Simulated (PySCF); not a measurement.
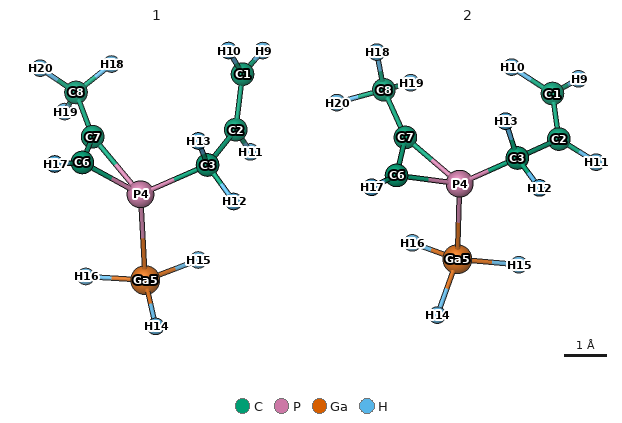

Two geometries of C6H12GaP, drawn at one scale. One is the start of a relaxation, the other its converged end. The picture is a ball-and-stick view, seen from a free direction.

Computed with PBE0-D3(BJ)/def2-SVP geometry optimisation, gas phase in PySCF. 

Which geometry has the lower energy?

Structure 1 is the relaxed one. The start comes from UFF. Its atoms were then displaced at random by about 0.03 Å. H10 moves most after the best rigid fit: 1.61 Å. Largest moves by element: H 1.61 Å, C 0.77 Å, Ga 0.50 Å, P 0.34 Å. Near-neighbour distances that change, for instance: C3–P4 1.663 → 1.863 Å, C6–C7 1.460 → 1.314 Å, C8–H20 1.228 → 1.099 Å, P4–Ga5 2.355 → 2.482 Å. Among the angles between lasting bonds that change: Ga5–P4–C6 113.0° → 130.7°, Ga5–P4–C7 112.5° → 124.6°, P4–Ga5–H15 106.2° → 94.7°. Among other motions, torsion angles change about C7–C8 by about 55°, C2–C3 by about 40°, C3–P4 by about 30°. After 30 geometry steps the energy has fallen by 46.4 kcal/mol. Cost: 11 min on 1 thread of Arm Neoverse V2, with other jobs on the host.
